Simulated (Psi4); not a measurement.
# HF/cc-pVTZ-F12 (density fitting) run of Be2H4 ((HBe-mu-H)2)

Aim: the energy change on altering one bond length of Be2H4 ((HBe-mu-H)2) at HF/cc-pVTZ-F12 (density fitting), from 2 runs. 

The results are computed with Psi4 1.11.

3 further runs of the same task are left out: 1 that didn't finish, 2 set aside as unsound or not needed.

## 1. The structure to begin with

Be2H4: 6 atoms, total charge 0, spin state singlet. The shape comes from GFN2-xTB, which is rough for such elements, and wasn't checked as a minimum.

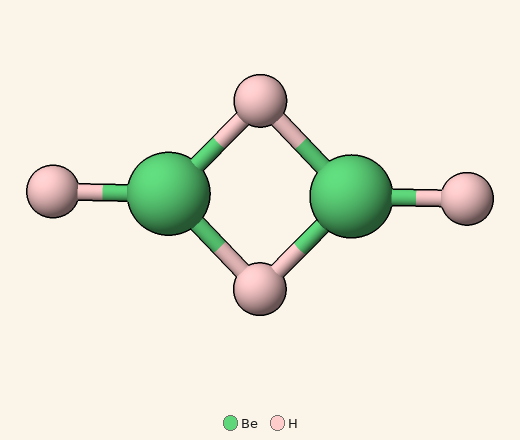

The structure, seen from a chosen angle (beryllium green, hydrogen pink).

## 2. A single-point energy at HF/cc-pVTZ-F12 (density fitting)

be2h4.inp

```
memory 1.6 GB

molecule {
  0 1
  Be    -0.467270     0.905320     0.084100
  H     -1.048410     2.053320     0.200840
  H     -0.946290    -0.489430     0.077920
  Be     0.466060    -0.904900    -0.086820
  H      1.050010    -2.053650    -0.189130
  H      0.945900     0.489340    -0.086910
}

set globals {
  scf_type df
}

energy("scf/cc-pVTZ-F12")
```

On the command line:

```sh
$ psi4 -i be2h4.inp -o be2h4.out -n 1
```

be2h4.out:

```text
[...]
  Running in c1 symmetry.
[...]
  Nuclear repulsion =   15.606801799951471
[...]
  Multiplicity = 1
[...]
  Nalpha       = 6
  Nbeta        = 6
[...]
    Number of basis functions: 178
[...]
   @DF-RHF iter   1:   -31.57586580589268   -9.09415e-01   5.64700e-04 ADIIS/DIIS
[...]
   @DF-RHF iter   5:   -31.58471916973605   -1.55922e-07   2.57621e-07 DIIS
[...]
    Orbital Energies [Eh]
    ---------------------
    Doubly Occupied:
       1A     -4.679675     2A     -4.678930     3A     -0.644139
       4A     -0.471306     5A     -0.467157     6A     -0.451835
[...]
  @DF-RHF Final Energy:   -31.58471916973605
   => Energetics <=
    Nuclear Repulsion Energy =             15.6068017999514712
    One-Electron Energy =                 -71.5969871485455513
    Two-Electron Energy =                  24.4054661788580276
    Total Energy =                        -31.5847191697360543
[...]
 Multipole Moments:
 ------------------------------------------------------------------------------------
     Multipole            Electronic (a.u.)      Nuclear  (a.u.)        Total (a.u.)
 ------------------------------------------------------------------------------------
 L = 1.  Multiply by 2.5417464519 to convert [e a0] to [Debye]
 Dipole X            :         -0.0062708            0.0030983           -0.0031725
 Dipole Y            :          0.0027524           -0.0010754            0.0016770
 Dipole Z            :         -0.0161653            0.0069647           -0.0092006
 Magnitude           :                                                    0.0098756
[...]
```

It took 4.5 s on 1 thread of Intel Xeon 6975P-C (Granite Rapids), shared host; peak memory 0.29 GiB.

## 3. The distorted shape at the same level

be2h4.xyz

```xyz
6
Be2H4
Be    -0.876034     1.709443     0.155717
H     -1.457174     2.857443     0.272457
H     -1.355054     0.314693     0.149537
Be     0.057296    -0.100777    -0.015203
H      1.050010    -2.053650    -0.189130
H      0.537136     1.293463    -0.015293
```

be2h4.py

```python
import psi4

psi4.set_memory(1600000000)
psi4.set_num_threads(1)
psi4.core.set_output_file('output.dat', False)

with open('be2h4.xyz') as f:
    atoms = ''.join(f.readlines()[2:])
molecule = psi4.geometry('0 1\n' + atoms + '')

options = {'scf_type': 'df'}
psi4.set_options(options)

e = psi4.energy("hf/cc-pVTZ-F12")
print('E =', round(e, 9))
```

On the command line:

```sh
$ python be2h4.py
```

output.dat:

```text
[...]
  Running in c1 symmetry.
[...]
  Nuclear repulsion =   14.675326989453991
[...]
  Multiplicity = 1
[...]
  Nalpha       = 6
  Nbeta        = 6
[...]
    Number of basis functions: 178
[...]
   @DF-RHF iter   1:   -31.49159494034371   -9.08600e-01   5.90152e-04 DIIS/ADIIS
[...]
   @DF-RHF iter   5:   -31.50192705656406   -9.07289e-07   7.12664e-07 DIIS
[...]
    Orbital Energies [Eh]
    ---------------------
    Doubly Occupied:
       1A     -4.767230     2A     -4.702296     3A     -0.671633
       4A     -0.498150     5A     -0.475999     6A     -0.346278
[...]
  @DF-RHF Final Energy:   -31.50192705656406
   => Energetics <=
    Nuclear Repulsion Energy =             14.6753269894539908
    One-Electron Energy =                 -69.4315115432712844
    Two-Electron Energy =                  23.2542574972532314
    Total Energy =                        -31.5019270565640603
[...]
 Multipole Moments:
 ------------------------------------------------------------------------------------
     Multipole            Electronic (a.u.)      Nuclear  (a.u.)        Total (a.u.)
 ------------------------------------------------------------------------------------
 L = 1.  Multiply by 2.5417464519 to convert [e a0] to [Debye]
 Dipole X            :         -0.7486489            0.3519876           -0.3966613
 Dipole Y            :          1.4613440           -0.6874126            0.7739314
 Dipole Z            :          0.1144569           -0.0541620            0.0602950
 Magnitude           :                                                    0.8717485
[...]
```

On the terminal:

```text
E = -31.501927057
```

It took 4.2 s on 1 thread of Intel Xeon 6975P-C (Granite Rapids), shared host; peak memory 0.29 GiB.

## 4. What came out

Level: HF/cc-pVTZ-F12 (density fitting).

| quantity | value |
| --- | --- |
| first shape: total energy | -31.58472 Eh |
| first shape: dipole moment | 0.03 D |
| first shape: HOMO energy | -12.30 eV |
| first shape: LUMO energy | 0.17 eV |
| first shape: HOMO–LUMO gap | 12.46 eV |
| distorted shape: total energy | -31.50193 Eh |
| distorted shape: dipole moment | 2.22 D |
| distorted shape: HOMO energy | -9.42 eV |
| distorted shape: LUMO energy | -0.15 eV |
| distorted shape: HOMO–LUMO gap | 9.27 eV |
| energy change with the Be4–H5 bond stretched from 1.293 to 2.198 Å | 2.253 eV |

In words: One bond (distorted shape) is far stretched, which a spin-restricted single reference describes badly; a broken-symmetry solution may lie lower. With the Be4–H5 bond stretched from 1.293 to 2.198 Å the energy rises by 2.25 eV (217 kJ/mol). The first shape isn't relaxed at this level, so the change isn't measured from a minimum. A restricted reference can't describe the breaking bond well at this length.
